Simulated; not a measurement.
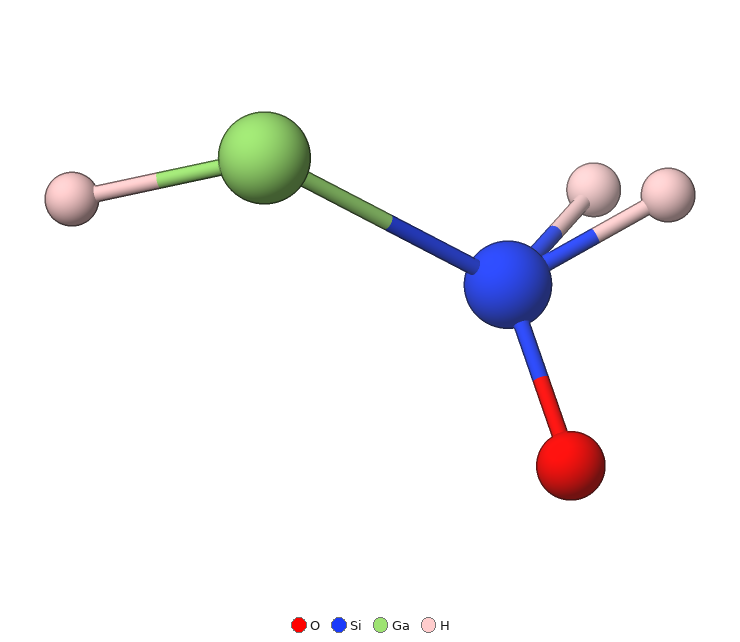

The structure as it stands in the input.

Input file:

```yaml
crystal:
  periodic: [false, false, false]
  atoms:
    - {symbol: O, position_ang: [-1.492651, -1.519545, 0.945105]}
    - {symbol: Si, position_ang: [-0.348914, -1.169532, -0.002595]}
    - {symbol: Ga, position_ang: [0.383132, 1.137923, -0.037187]}
    - {symbol: H, position_ang: [0.291257, -2.212508, -0.873392]}
    - {symbol: H, position_ang: [0.530601, -2.273097, 0.155517]}
    - {symbol: H, position_ang: [-0.316419, 2.152547, -1.003660]}
basis:
  gaussian: {orbitals: def2-SVP}
hamiltonian: {xc: pbe, dispersion: d4}
relax: {f_tol: 0.03, max_steps: 250}
```

Command:

```sh
dft run in.yaml --threads 2 --pin off --events-out ev --progress --plain --max-ram 4352MiB
```

What the program printed (its end):

```
868 factors; their error is unknown
mean field -62325.02946343 eV, -2290.4025873587 hartree, gradient 2.0e-5 eV, S^2 0.000000; 1 other end points of the search recorded, 0 dependent functions left out
the calculation of the forces begins
reference -62325.02949580 eV, -2290.4025885482 hartree; 28, 28 occupied and 51, 51 virtual orbitals, 868 factors
Total energy: -62325.17063577 eV, -2290.4077753467 hartree
Atom 0 at    -2.469728    -1.391260     0.643062 Å, force    -0.002819    -0.003257     0.004183 eV/Å
Atom 1 at    -1.036813    -0.786155     0.669882 Å, force    -0.013140    -0.008173    -0.006517 eV/Å
Atom 2 at     0.965694     0.758579     0.222011 Å, force     0.027350     0.009712    -0.001373 eV/Å
Atom 3 at     1.041320    -1.161132    -1.131489 Å, force     0.009708    -0.009903     0.026160 eV/Å
Atom 4 at     1.136997    -1.552295    -0.449134 Å, force    -0.011729     0.017879    -0.022366 eV/Å
Atom 5 at    -0.590465     0.248050    -0.770544 Å, force    -0.009371    -0.006258    -0.000087 eV/Å
Dipole moment:     0.824408     0.346429    -0.096311 e Å
```

Run time: the calculation behind this (6 atoms in its input) needed 65 s of wall time on 2 threads of Arm Neoverse V1. The host was shared with other jobs. The program was a development build.
